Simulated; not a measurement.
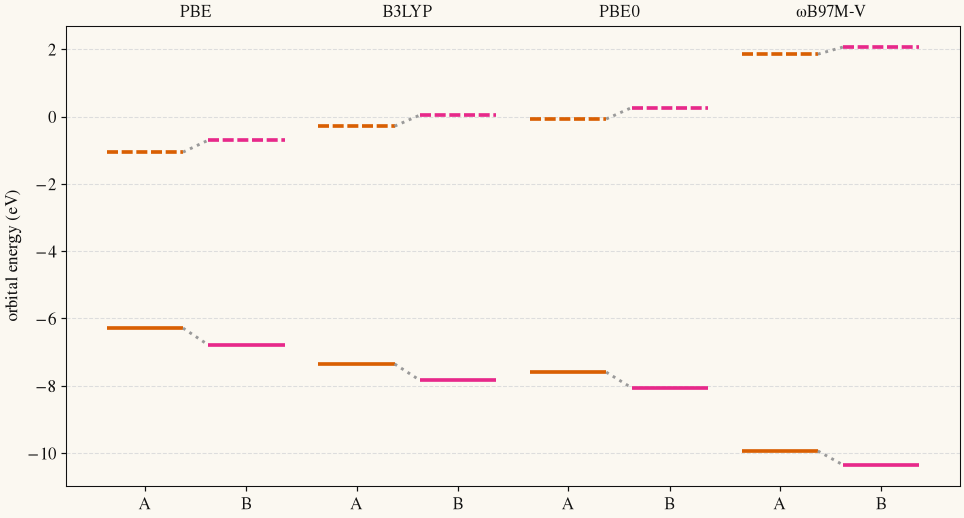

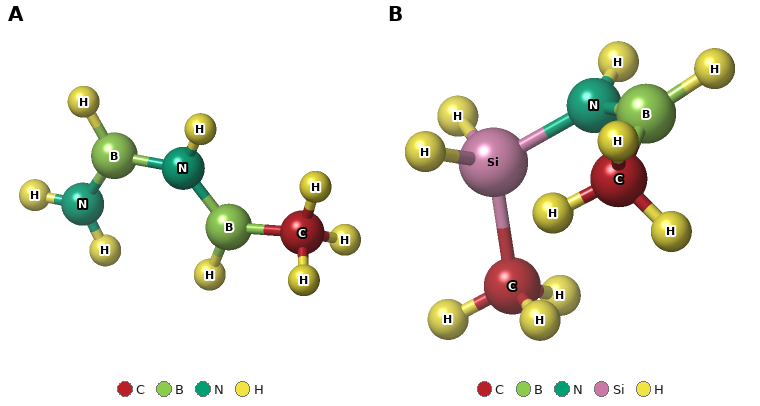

One change: A, CH₈B₂N₂ (SMILES CBNBN), becomes B, C₂H₁₀BNSi (SMILES CBN[SiH2]C). BNH₃ (bound through B) on N is replaced by CH₅Si (bound through Si). HOMO (solid) and LUMO (dashed) computed in def2-TZVPP at PBE0-D4/def2-TZVP geometries, both minima by their frequencies, gas phase. Empty levels above zero depend strongly on the basis.

**What does the change do to HOMO and LUMO?**

PBE: the HOMO falls by 0.50 eV, the LUMO rises by 0.36 eV, and the separation goes from 5.23 to 6.09 eV. B3LYP: the HOMO falls by 0.49 eV, the LUMO rises by 0.33 eV, and the separation goes from 7.06 to 7.88 eV. PBE0: the HOMO falls by 0.46 eV, the LUMO rises by 0.34 eV, and the separation goes from 7.52 to 8.33 eV. ωB97M-V: the HOMO falls by 0.42 eV, the LUMO rises by 0.21 eV, and the separation goes from 11.79 to 12.42 eV.

**Do the functionals agree on the effect?**

They agree on the direction for both levels; the HOMO shift lies between −0.50 and −0.42 eV and the LUMO shift between 0.21 and 0.36 eV, while the separations themselves differ by up to 6.6 eV between functionals.

Known limits of this run: one conformer of each flexible molecule.
